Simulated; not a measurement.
**C₂H₈InNO₂ (SMILES C[N](C)[In]([OH])[OH]): density, localisation and related maps**

The calculation's input:

```
crystal:
  periodic: [false, false, false]
  atoms:
    - {symbol: C, position_ang: [-0.399307, -1.164214, 1.225440]}
    - {symbol: N, position_ang: [0.269719, -0.340053, 0.256319]}
    - {symbol: C, position_ang: [1.700744, -0.502810, 0.251966]}
    - {symbol: In, position_ang: [-0.658007, 0.995945, -0.899713]}
    - {symbol: O, position_ang: [0.411238, 2.090177, -2.150707]}
    - {symbol: O, position_ang: [-2.614922, 1.318520, -0.942448]}
    - {symbol: H, position_ang: [-0.067131, -0.945115, 2.252379]}
    - {symbol: H, position_ang: [-0.209330, -2.233796, 1.046464]}
    - {symbol: H, position_ang: [-1.482133, -1.017387, 1.194610]}
    - {symbol: H, position_ang: [2.143437, -0.250445, 1.228037]}
    - {symbol: H, position_ang: [2.168804, 0.137321, -0.498678]}
    - {symbol: H, position_ang: [1.985141, -1.542049, 0.026532]}
    - {symbol: H, position_ang: [-0.142427, 2.683790, -2.663731]}
    - {symbol: H, position_ang: [-3.105826, 0.770114, -0.326470]}
basis:
  gaussian: {orbitals: def2-TZVPP}
hamiltonian: {xc: pbe0, dispersion: d4}
output: {orbitals: {seedname: orbitals}}
```

Run with:

```sh
dft run in.yaml --threads 4 --pin off --events-out ev --progress --plain --max-ram 11315MiB
```

Geometry: PBE0-D4/def2-TZVP; core potentials replace the inner electrons of In.

All numbers below come from an electronic-structure code, RKS PBE0-D4/def2-TZVPP.

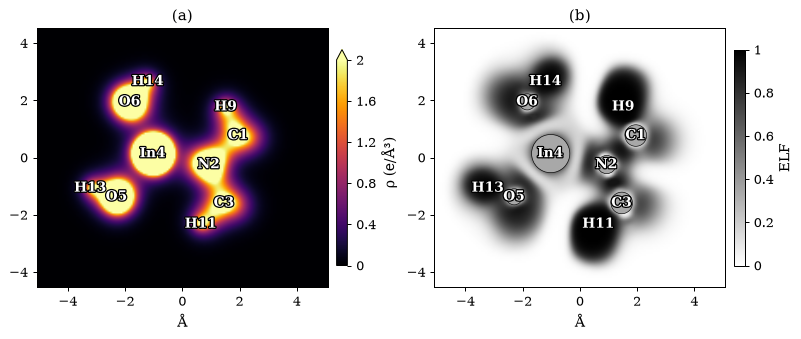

Figure 1. (a) electron density; (b) electron localisation function on the plane of atoms N2, In4 and O6. Grey discs cover the atomic cores in the ELF map.

Describe what can be read from this map.

Answer. Atoms in the plane: C, N, In, O and H.
C–N (1.44 Å): the density is about 2 e/Å³ at the midpoint; the ELF peaks at about 0.90 between the atoms (localised, covalent bonding).
In–O (1.98 Å): ρ at the midpoint is about 0.8 e/Å³; the ELF peaks at about 0.80 in the valence shell of O, 0.6 Å from its nucleus, and drops to about 0.15 between the two atoms.
In–N (2.00 Å): ρ is about 0.83 e/Å³ halfway; the ELF peaks at about 0.85 in the valence shell of N, 0.6 Å from its nucleus, and drops to about 0.15 between the two atoms.
O–H (0.96 Å): ρ at the midpoint is about 3.8 e/Å³; the ELF climbs to about 1 towards the hydrogen, as it does in any bond to H; a covalent bond by its length.
C–H (1.09 Å): the density is about 2 e/Å³ at the midpoint; the ELF climbs to about 1 towards the hydrogen; a covalent bond by its length.
The ELF also peaks beside O5 and O6, away from the bonds: lone-pair regions.

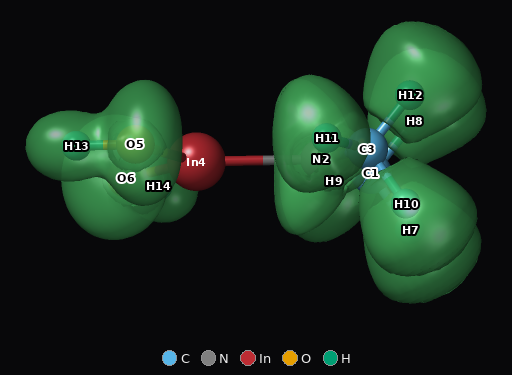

Figure 2. Isosurface of the electron localisation function at 0.75 (green), seen from one side. Only the valence region is drawn (cores and ρ < 0.01 e/Å³ removed).

Describe the localisation domains.

Answer. At this value the surface marks out six regions around hydrogen nuclei, one region on N in which the atom's valence shell and bonds are merged and two joined regions spread over several atoms (H, O), in which their bonds and any lone pairs are merged.

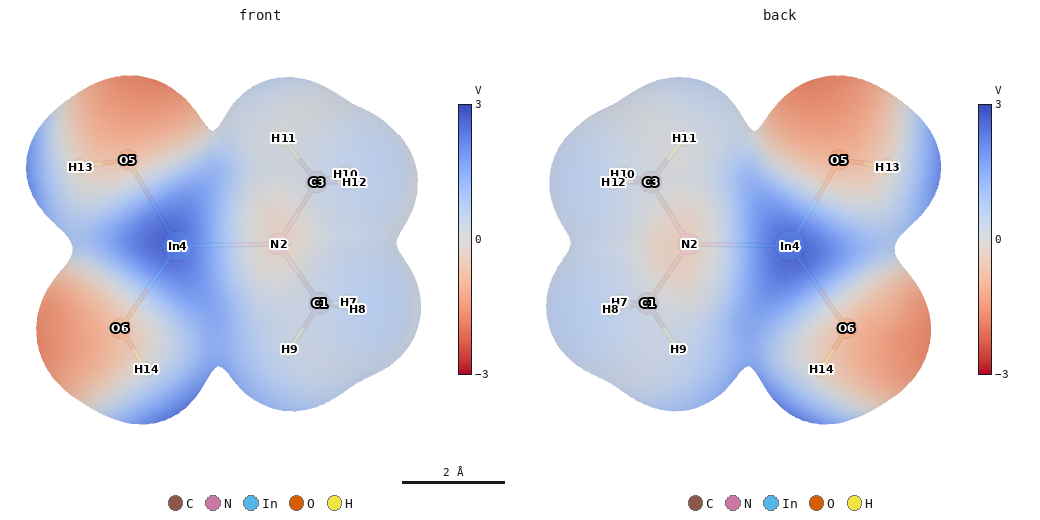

Figure 3. The molecular electrostatic potential painted on the density surface at 0.002 e/bohr³, seen from the front and from behind; the colour scale runs from red (negative) to blue (positive).

Where is the surface potential most negative and most positive?

Answer. The most negative region (about −1.7 V) lies over O5, the most positive (about +2.6 V) over In4. O5 is a likely acceptor of a hydrogen bond.

The PBE0-D4/def2-TZVPP single point behind this (14 atoms in its input) took 6 s (wall time) on 4 threads of Arm Neoverse V2. The host was shared with other jobs. The program was a development build.
